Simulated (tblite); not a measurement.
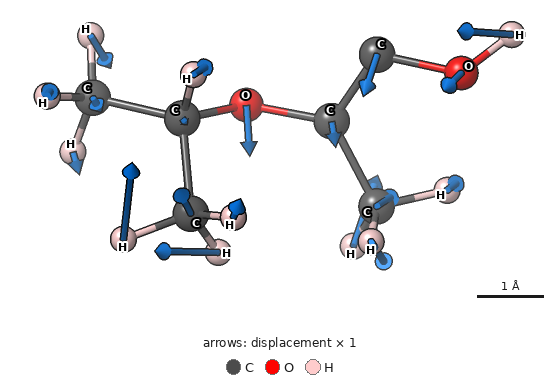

A relaxation of C$_{6}$H$_{11}$O$_{2}$ (multiplicity 2). The starting structure is drawn; blue arrows show the displacements, at their true length. The two geometries are superimposed by the best rigid fit.

Style: ball-and-stick. Shown face on.

Computed with GFN2-xTB geometry optimisation, gas phase (tblite). 

Question: What happened in the run?

Answer: The energy falls by 23.5 kcal/mol in 169 geometry steps. The largest moves after the best rigid fit, 1.77 Å, are those of H atoms. By element the largest moves are H 1.77 Å, C 0.91 Å, O 0.81 Å. Some distances before and after: C–H 1.129 → 1.086 Å, H–O 1.007 → 0.966 Å, C–C 1.481 → 1.514 Å, C–C 1.349 → 1.319 Å. Bond angles that change, for instance: C–C–O 124.9° → 111.4°, C–C–O 116.1° → 129.4°, C–O–H 122.0° → 109.7°. Groups turn about C–O by about 80°, C–C by about 35°, C–C by about 25°. Cost: 1.2 s on 1 thread of Arm Neoverse V1, with other jobs on the host.
